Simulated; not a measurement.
# SnCl2: a closer look at a trial structure

This session takes a relaxed cell of SnCl2 and sets out to see how the gap depends on the functional.

Computed with the unnamed code (DFT PBE, scalar-relativistic, plane waves, PAW, unless a step names another level, unless a step's input says otherwise).

1 further run of the same task is left out (set aside as unsound or not needed).

**1. The system as given**

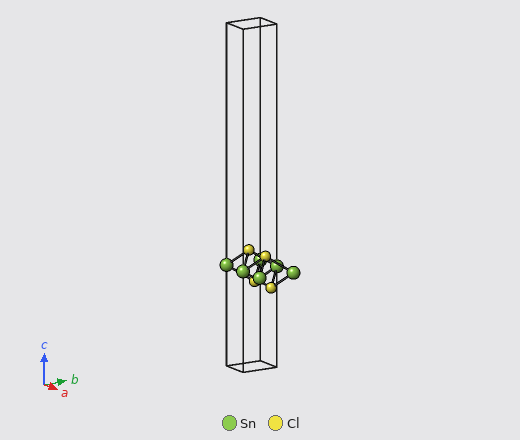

The starting structure, seen slightly off an axis (tin green, chlorine yellow). 2×1×1 cells are drawn. Atoms on the faces are drawn again on the opposite ones.

As a file:

```xyz
3
Lattice="4.2968 0.0000 0.0000 -2.1484 3.7212 0.0000 0.0000 0.0000 28.9608" Properties=species:S:1:pos:R:3 pbc="T T F"
Sn    0.0000    0.0000    8.5190
Cl    2.1484    1.2404   10.0056
Cl    0.0000    2.4808    7.0324
```

It is the end of an earlier relaxation with the same method, from a generated guess; it is a trial structure. At a tolerance of 0.02 Å it has layer group p-3m1 (No. 72); it has 5.33 Å²/atom, an uncorrected energy of -1.02 eV/atom over the elements and, on its mesh, gap 2.37 eV.

It is a sheet, periodic along a and b, with vacuum along c; volumes and pressures of the box carry no meaning, and space groups named for it are those of the box.

**2. The same geometry with HSE06**

Contents of input.yaml:

```yaml
crystal:
  lattice:
    - [4.2968370012, -2.887e-07, 0.0]
    - [-2.1484182506, 3.7211701433, 0.0]
    - [0.0, 0.0, 28.960845]
  atoms:
    - { symbol: Sn, position: [0.0, 0.0, 0.294155] }
    - { symbol: Cl, position: [0.6666666667, 0.3333333333, 0.345487] }
    - { symbol: Cl, position: [0.3333333333, 0.6666666667, 0.242823] }
  periodic: [true, true, false]
basis:
  ecutwfc: 420
kpoints:
  mp_grid: { grid: [6, 6, 1] }
  band_path:
    path:
      - [0.0, 0.0, 0.0]
      - [0.5, 0.0, 0.0]
      - [0.33333333, 0.33333333, 0.0]
      - [0.0, 0.0, 0.0]
    npoints: 4
hamiltonian:
  xc: hse06
scf:
  occupations: { method: gaussian, width: 0.02 }
output:
  forces: true
  stress: true
  eigenvalues: true
  populations: true
  dos: { projected: true, de: 0.02 }
  bader: false
  write_density: true
  write_potential: true
  elf: true
  volumetric_format: npy
```

Started as:

```sh
$ dft run input.yaml --threads 1 --pin off --max-ram 3072MiB --backend cpu --events-out ev --progress --plain --runs-dir out
```

Standard output:

```text
Warning: output.stress: scf.convergence.dr2_threshold = 1e-7 eV (the SCF's general default) is looser than the 3e-10 eV advised for a printed stress (1e-10 eV for each atom of the cell: 3). What an SCF threshold leaves in a stress goes as its square root, and in the free energy as the threshold itself, and one threshold admits the most on a small cell: of the crystals measured, under no hybrid functional and no lock of the moments, on runs that ended without the residual-converged pass, on stresses that held no estimate of that error, the worst erred by over 100 MPa in a component at 1e-7 eV an atom and by under 5 at 1e-10. Set scf.convergence.dr2_threshold to 3e-10 eV or tighter. The threshold is an SCF's pass mark: one that does not reach it within its budget of iterations ends unconverged, or closes short of it on a stop that the run arms, and scf.convergence.dr2_threshold's page says what that costs each kind of run
Warning: output.stress: scf.exx.energy_threshold = 1e-6 eV is looser than the 3e-8 eV advised for a stress under a hybrid functional (1e-8 eV for each atom of the cell: 3). Every SCF of the exchange loop can meet its threshold on dr2 while the loop round them stops early: no threshold on dr2 bounds what that leaves in the stress. Set scf.exx.energy_threshold to 3e-8 eV or tighter. The threshold is the loop's pass mark: a loop that does not reach it within its budget of cycles ends unconverged, and scf.exx.energy_threshold's page has the law
Warning: RAYON_NUM_THREADS=1 ignored (pool sized by the plan → 1); use --threads N
Engine: dft, aarch64-unknown-linux-gnu
Pseudopotentials: kind: paw
Pseudopotential: Sn, paw, valence charge 14, recommended cutoff 420 eV (normal), Sn.paw
Pseudopotential: Cl, paw, valence charge 7, recommended cutoff 420 eV (normal), Cl.paw
Functional definition: HSE06
  parameter a = 0.25
  parameter omega = 0.11/bohr
  exchange = pbe_x - a*pbe_x_sr(omega) + a*exact_x_sr(omega)
  correlation = pbe_c
Crystal: 3 atoms, lattice volume = 463.063 Å³
Basis set: ecut = 420 eV, 9007 PW (Γ), exchange–correlation on 60×60×400 points (8 copies of the dense FFT grid, shifted against one another)
Bands: 18, of which v1, the nominal top of the filled ones, is band 14 counted from 1 (13 counted from 0)
Symmetry: 12 space group operations
Space group: P-3m1 (ITA 164), of the structure as read, at distance tolerance 7.7e-5 Å
k-points: 7 of 36
Non-local potential: Sn, projectors of the file, l = 0: 2, l = 1: 2, l = 2: 2, l = 3: 2
Non-local potential: Cl, projectors of the file, l = 0: 2, l = 1: 2, l = 2: 2
PAW form: soft (Blöchl's): semilocal exchange-correlation on the pseudo side does not see the compensation charge
PAW frozen core: Sn, regenerated for the run's functional, and the local potential with it (the file was generated under x = pbe(κ = 0.804, μ = 0.2195149727645171), c = pbe(β = 0.06672455060314922))
PAW frozen core: Cl, regenerated for the run's functional, and the local potential with it (the file was generated under x = pbe(κ = 0.804, μ = 0.2195149727645171), c = pbe(β = 0.06672455060314922))
PAW one-centre angular grid: Sn, 590 points (default); XC on 64 Gauss nodes
PAW one-centre angular grid: Cl, 110 points (default); XC on 64 Gauss nodes
Initial density: superposition of atomic densities (neutral atoms: chi_scale 0, normalization atom), corrected by the library's trained network
Initial wavefunctions: pseudopotential atomic-orbital guess
Functional: x = pbe(κ = 0.804, μ = 0.2195149727645171), c = pbe(β = 0.06672455060314922), warm-up for x = pbe(κ = 0.804, μ = 0.2195149727645171) + 0.25 (exact − pbe) at short range (hse, ω = 0.20786987370883472 Å⁻¹), c = pbe(β = 0.06672455060314922); HSE06 as pw.x's `hse` composes it (authors' and Libxc's form: `xc: wpbeh`)
SCF iter   1: F=—  HF=-8186.147323 eV  |F-HF|=—  |Δ(HF+E_count)|=         —  Δρ=4.03e-4  dr2=1.99e-3  ethr=1.77e-3  ⟨swp⟩=17.9  Hψ=644  notcnv=3
preconditioner: auto → none  [insulator: Δε(μ)=2.367 eV  Ē_g=9.962 eV  σ=0.020 eV  W_gap=1.00  n_scr=32 (ndim 8)  ℏωp=7.3 eV  f_vac=0.778  D(μ)=0.00/eV (n_scr^D=0)]
SCF iter   2: F=-8186.148327 eV  HF=-8186.148190 eV  |F-HF|=1.37e-4  |Δ(HF+E_count)|=   8.68e-4  Δρ=1.89e-4  dr2=2.18e-4  ethr=7.09e-6  ⟨swp⟩=5.7  Hψ=462  notcnv=0  defer=7
SCF 1 stopped early in 2 iterations: F = -8186.148327 eV  dr2 = 2.18e-4
Initial density: handed on by an earlier stage of this run
Initial wavefunctions: those handed on with the density
Functional: x = pbe(κ = 0.804, μ = 0.2195149727645171) + 0.25 (exact − pbe) at short range (hse, ω = 0.20786987370883472 Å⁻¹), c = pbe(β = 0.06672455060314922); HSE06 as pw.x's `hse` composes it (authors' and Libxc's form: `xc: wpbeh`)
Exchange kernel: α = 0.2500, screened, ω = 0.2079 Å⁻¹, Wigner–Seitz truncation, v(0) = 1046.8807 eV·Å³, q-mesh 6×6×1, nearest image of the exchange supercell L = 25.78 Å, pair-density grid 25×25×200, without the augmentation charges, whose exchange is taken in its separable form by FFT convolution over the k-point mesh (the finest that the files' search goes to), smooth part of the exact exchange by density-matrix convolution
Frozen-core exchange: fock
SCF iter   1: F=—  HF=-8191.407972 eV  |F-HF|=—  |Δ(HF+E_count)|=         —  Δρ=2.04e-3  dr2=3.00e-2  ethr=7.78e-6  ⟨swp⟩=16.4  Hψ=660  notcnv=3
preconditioner: auto → none  [insulator: Δε(μ)=3.258 eV  Ē_g=8.774 eV  σ=0.020 eV  W_gap=1.00  n_scr=32 (ndim 8)  ℏωp=6.5 eV  f_vac=0.779  D(μ)=0.00/eV (n_scr^D=0)]
SCF iter   2: F=—  HF=-8191.398385 eV  |F-HF|=—  |Δ(HF+E_count)|=   9.59e-3  Δρ=9.37e-4  dr2=4.02e-3  ethr=7.78e-6  ⟨swp⟩=4.6  Hψ=418  notcnv=0  defer=2
SCF iter   3: F=—  HF=-8191.403320 eV  |F-HF|=—  |Δ(HF+E_count)|=   4.94e-3  Δρ=4.83e-4  dr2=1.18e-3  ethr=7.78e-6  ⟨swp⟩=4.0  Hψ=320  notcnv=0  defer=5
iter 4 solved again at ethr=3.10e-7 eV; its pass at ethr=3.97e-6 eV (dr2=8.68e-5 eV) is discarded
SCF iter   4: F=—  HF=-8191.402936 eV  |F-HF|=—  |Δ(HF+E_count)|=   3.84e-4  Δρ=1.26e-4  dr2=1.13e-4  ethr=3.10e-7  ⟨swp⟩=3.3  Hψ=483  notcnv=0  defer=3
SCF iter   5: F=—  HF=-8191.403032 eV  |F-HF|=—  |Δ(HF+E_count)|=   9.61e-5  Δρ=5.27e-5  dr2=3.37e-5  ethr=3.04e-7  ⟨swp⟩=3.9  Hψ=264  notcnv=0  defer=5
SCF iter   6: F=-8191.403025 eV  HF=-8191.403024 eV  |F-HF|=8.46e-7  |Δ(HF+E_count)|=   7.89e-6  Δρ=1.42e-5  dr2=7.32e-7  ethr=9.71e-8  ⟨swp⟩=3.4  Hψ=268  notcnv=0  defer=3
SCF 2 stopped early in 6 iterations: F = -8191.403025 eV  dr2 = 7.32e-7
  Residual-converged pass: ⟨swp⟩=6.0  Hψ=488  notcnv=0  max |occ|·‖R‖ = 6.2e-6 eV (tolerance 6.7e-6 eV)  dr2=7.06e-7  dr2_onsite=4.76e-8  max |Δocc| = 0.0e0
hybrid outer 1: dexx = +6.259e-3 eV, tail = 4.23e-5 eV
Exchange kernel: α = 0.2500, screened, ω = 0.2079 Å⁻¹, Wigner–Seitz truncation, v(0) = 1046.8807 eV·Å³, q-mesh 6×6×1, nearest image of the exchange supercell L = 25.78 Å, pair-density grid 25×25×200, without the augmentation charges, whose exchange is taken in its separable form by FFT convolution over the k-point mesh (the finest that the files' search goes to), smooth part of the exact exchange by density-matrix convolution
Frozen-core exchange: fock
SCF iter   1: F=—  HF=-8191.402767 eV  |F-HF|=—  |Δ(HF+E_count)|=         —  Δρ=1.53e-5  dr2=1.05e-6  ethr=7.56e-7  ⟨swp⟩=11.7  Hψ=361  notcnv=0
preconditioner: auto → none  [insulator: Δε(μ)=3.217 eV  Ē_g=8.728 eV  σ=0.020 eV  W_gap=1.00  n_scr=32 (ndim 8)  ℏωp=6.5 eV  f_vac=0.781  D(μ)=0.00/eV (n_scr^D=0)]
SCF iter   2: F=—  HF=-8191.402767 eV  |F-HF|=—  |Δ(HF+E_count)|=   1.18e-7  Δρ=5.43e-6  dr2=1.03e-7  ethr=2.72e-9  ⟨swp⟩=4.0  Hψ=338  notcnv=0
SCF iter   3: F=—  HF=-8191.402768 eV  |F-HF|=—  |Δ(HF+E_count)|=   4.04e-7  Δρ=2.42e-6  dr2=3.11e-8  ethr=2.20e-10  ⟨swp⟩=4.9  Hψ=410  notcnv=0  defer=6
SCF iter   4: F=—  HF=-8191.402768 eV  |F-HF|=—  |Δ(HF+E_count)|=   1.11e-8  Δρ=1.42e-6  dr2=1.00e-8  ethr=1.05e-10  ⟨swp⟩=4.7  Hψ=380  notcnv=0  defer=5
SCF iter   5: F=-8191.402768 eV  HF=-8191.402768 eV  |F-HF|=1.33e-10  |Δ(HF+E_count)|=   3.91e-9  Δρ=2.11e-7  dr2=5.59e-10  ethr=3.01e-11  ⟨swp⟩=3.9  Hψ=308  notcnv=0  defer=6
SCF 3 converged in 5 iterations: F = -8191.402768 eV  dr2 = 5.59e-10
  Residual-converged pass: ⟨swp⟩=5.0  Hψ=369  notcnv=0  max |occ|·‖R‖ = 5.0e-7 eV (tolerance 5.4e-7 eV)  dr2=5.19e-10  dr2_onsite=3.84e-11  max |Δocc| = 0.0e0
hybrid outer 2: dexx = +3.482e-7 eV, tail = 5.86e-9 eV, Δε = 1.79e-3 eV (about 3.64e-5 eV left of the loop's levels), ΔF = 3.66e-3 eV/Å (tail 6.20e-4)
NSCF: frozen V_eff on 13 k-points
```

It took 31 min on 1 thread of Arm Neoverse V2, shared host.

The run hit its time limit, so its numbers aren't used.

**3. Level of theory: HSE06**

input.yaml: that of step 2 with these lines changed.

```diff
@@ -14,9 +14,2 @@
   mp_grid: { grid: [6, 6, 1] }
-  band_path:
-    path:
-      - [0.0, 0.0, 0.0]
-      - [0.5, 0.0, 0.0]
-      - [0.33333333, 0.33333333, 0.0]
-      - [0.0, 0.0, 0.0]
-    npoints: 4
 hamiltonian:
```

Started as:

```sh
$ dft run input.yaml --threads 1 --pin off --max-ram 3072MiB --backend cpu --events-out ev --progress --plain --runs-dir out
```

Standard output, cut to the lines that bear on the results:

```text
Warning: output.stress: scf.convergence.dr2_threshold = 1e-7 eV (the SCF's general default) is looser than the 3e-10 eV advised for a printed stress (1e-10 eV for each atom of the cell: 3). What an SCF threshold leaves in a stress goes as its square root, and in the free energy as the [...]
Warning: output.stress: scf.exx.energy_threshold = 1e-6 eV is looser than the 3e-8 eV advised for a stress under a hybrid functional (1e-8 eV for each atom of the cell: 3). Every SCF of the exchange loop can meet its threshold on dr2 while the loop round them stops early: no threshold on [...]
Warning: RAYON_NUM_THREADS=1 ignored (pool sized by the plan → 1); use --threads N
[...]
[... 4 set-up lines as earlier in the session ...]
[...]
Crystal: 3 atoms, lattice volume = 463.063 Å³
Basis set: ecut = 420 eV, 9007 PW (Γ), exchange–correlation on 60×60×400 points (8 copies of the dense FFT grid, shifted against one another)
Bands: 18, of which v1, the nominal top of the filled ones, is band 14 counted from 1 (13 counted from 0)
[... 1 set-up line as earlier in the session ...]
[...]
WARN: The output density's exchange-correlation potential varies sharply where the density is thin. Do not read a vacuum level from v_tot or v_xc, or from such a field of the output density. On a cell that repeats whose density bears no net charge and no dipole along the vacuum's axis use [...]
hybrid SCF converged: 2 outer / 11 inner (+3 warm-up), last move |dexx| = 3.47e-7 eV, tail = 5.48e-9 eV
Stability not checked: this state was not tested for a lower state beside it, because the functional holds exact exchange (a hybrid, or Hartree-Fock), whose exchange loop this test does not read (fock_operator; see scf.lower_state_search)
Free energy (F): -8191.402768 eV
Frozen-core exchange: fock
[...]
E sigma→0 (E₀):  -8191.402768 eV
Fermi energy:    -5.776664 eV
[...]
--- Forces (eV/Å), atoms counted from 1 ---
  atom   1  Sn    -0.00000000     0.00000000     0.00000000
  atom   2  Cl     0.00000000     0.00000000    -0.12046263
  atom   3  Cl    -0.00000000     0.00000000     0.12046263
[...]
--- 2D stress c σ (N/m, compression-positive) ---
       -0.321351       0.000000       0.000000
        0.000000      -0.321351       0.000000
        0.000000       0.000000       0.000000
  P = ½ c Tr σ = -0.3214 N/m
--- Band table (eV; the first three rows and the last of 7) ---
  k-point 0: bands = ["-29.9574", "-29.9525", "-29.9525", "-29.9365", "-29.9365", "-23.1713", "-22.7290", "-13.3130", "-9.7895", "-9.7895", "-9.7038", "-9.7038", "-9.4164", "-8.2446", "-4.1682", "-2.4073", "-2.4073", "-0.3688"]
[...]
  the weakly bound empty levels are not read free of the cell's end (exact_exchange)
--- Löwdin populations: 3 sites ---
  site symbol       q [e]
     0     Sn     13.1439
     1     Cl      7.3837
     2     Cl      7.3837
  spilling = 0.003168 (of n_electrons = 28.000000)
```

Wall time 7 min (1 thread of Arm Neoverse V2, shared host); peak memory 2.3 GiB.

Per atom:

| atom | Löwdin electrons |
| --- | --- |
| Sn1 | 13.14 |
| Cl2 | 7.38 |
| Cl3 | 7.38 |

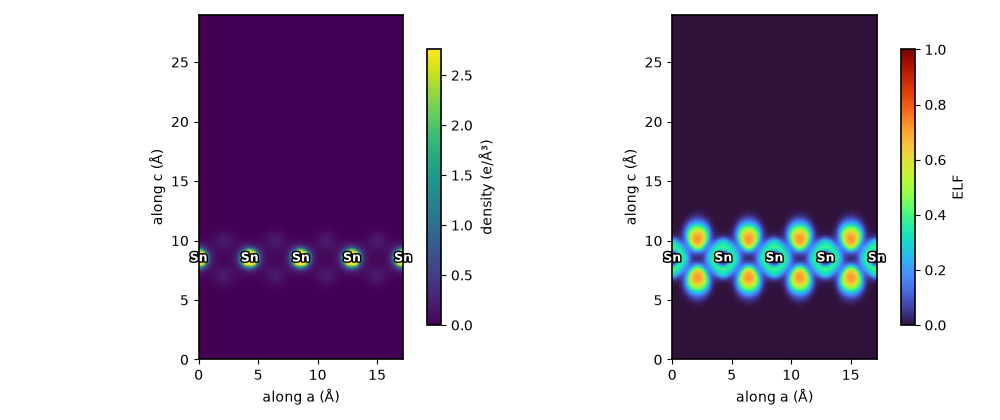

Density (left) and ELF (right) in a lattice plane of the grid's cell (edges 4.30 and 28.96 Å, at 0.000 of the third edge), which holds Sn. Only atoms in the plane are labelled; the density scale stops at 2.76 e/Å³. Both are smooth fields of the valence electrons: close to the nuclei they are not physical.

Maxima of ELF outside the ion cores: 0.90 in the shell around Cl, 0.8 Å from Cl.

(Continued in part 2 of 2.)
